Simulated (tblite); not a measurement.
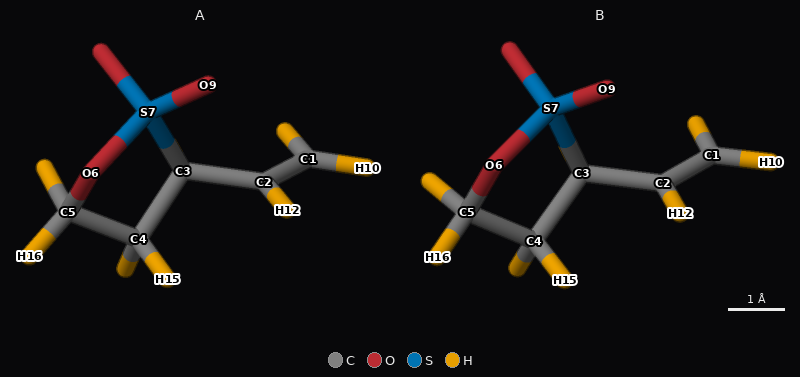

Two geometries of C$_{5}$H$_{8}$O$_{3}$S, drawn at one scale. One is the start of a relaxation, the other its converged end. A stick model, seen at a tilt.

Level of theory: GFN2-xTB geometry optimisation, gas phase in tblite. 

### Which one is relaxed?

Structure B is the relaxed one. After 74 geometry steps the energy has fallen by 0.610 eV. The largest move after the best rigid fit is that of an H atom, 0.37 Å. Largest moves by element: H 0.37 Å, O 0.20 Å, C 0.13 Å, S 0.10 Å. Near-neighbour distances that change, for instance: O–S 1.496 → 1.423 Å, O–S 1.693 → 1.626 Å, C–S 1.804 → 1.855 Å, O–S 1.480 → 1.430 Å. Among the angles between lasting bonds that change: C–O–S 98.6° → 106.6°, H–C–H 123.1° → 116.5°, O–C–H 113.4° → 107.5°.

Time and hardware: the GFN2-xTB geometry optimisation behind this (17 atoms in its input) needed 0.83 s of wall time on one thread of Arm Neoverse N1, with a peak memory of 0.18 GiB. The host was shared with other jobs.
